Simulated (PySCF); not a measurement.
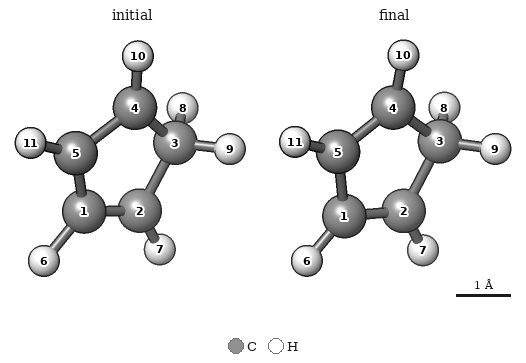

The structure of C5H6 before (left) and after (right) a relaxation, at one scale.

Style: ball-and-stick. Shown at a tilt.

The start comes from MMFF94s. Its atoms were then displaced at random by about 0.03 Å.

Level of theory: PySCF, PBE0-D3(BJ)/def2-SVP geometry optimisation, gas phase. 

Question: Describe what moved and what it gained.

Answer: The energy falls by 96.8 kJ/mol in 9 geometry steps. The atom that moves furthest after the best rigid fit is C1 (0.10 Å). Largest moves by element: C 0.10 Å, H 0.05 Å. Some distances before and after: C3–C4 1.391 → 1.496 Å, C1–H6 1.194 → 1.092 Å, C4–C5 1.436 → 1.350 Å, C1–C5 1.382 → 1.464 Å. Bond angles that change, for instance: C3–C4–H10 134.9° → 124.2°, C5–C4–H10 117.6° → 126.8°, C2–C1–C5 116.3° → 109.2°.

Run time: the PBE0-D3(BJ)/def2-SVP geometry optimisation behind this (11 atoms in its input) needed 31 s of wall time on one thread of Arm Neoverse V1, with a peak memory of 0.4 GiB. The host was shared with other jobs, which can slow a run.
